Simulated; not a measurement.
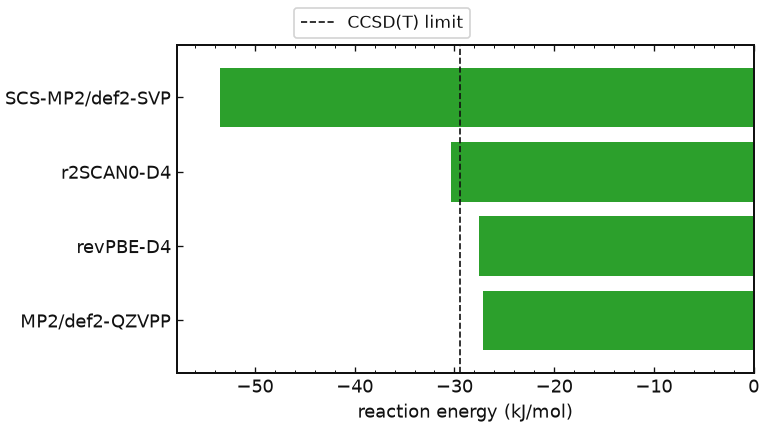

Electronic reaction energy of HfH₃SO₂Cl ([OH][Hf]([OH])([SH])[Cl]) + H₂O (O) → HfH₃O₃Cl ([OH][Hf]([OH])([OH])[Cl]) + H₂S (S) (SMILES in brackets) at several levels (functionals in def2-TZVPP unless a basis is named), isolated molecules at PBE0-D4 triple-zeta geometries, minima by their frequencies, no zero-point or thermal terms. The line is frozen-core CCSD(T) at the basis limit (MP2 extrapolated from triple and quadruple zeta, plus CCSD(T) less MP2 in a smaller set). The distance of SCS-MP2/def2-SVP and MP2/def2-QZVPP to the limit includes basis error. Core potentials past Kr.

**What range do the values span, the line included?**

From −53.5 kJ/mol (SCS-MP2/def2-SVP) to −27.2 kJ/mol (MP2/def2-QZVPP).

**Give the values.**

```csv
level,kJ/mol,less CCSD(T) limit
SCS-MP2/def2-SVP,−53.5,−24.1
r2SCAN0-D4,−30.3,−0.8
revPBE-D4,−27.5,2.0
MP2/def2-QZVPP,−27.2,2.3
CCSD(T) limit,−29.5,0.0
```

Note: outer-core shells are correlated without core-valence functions, which makes the correlated values less sure; spin-orbit coupling is left out, and with Hf it can shift these values.
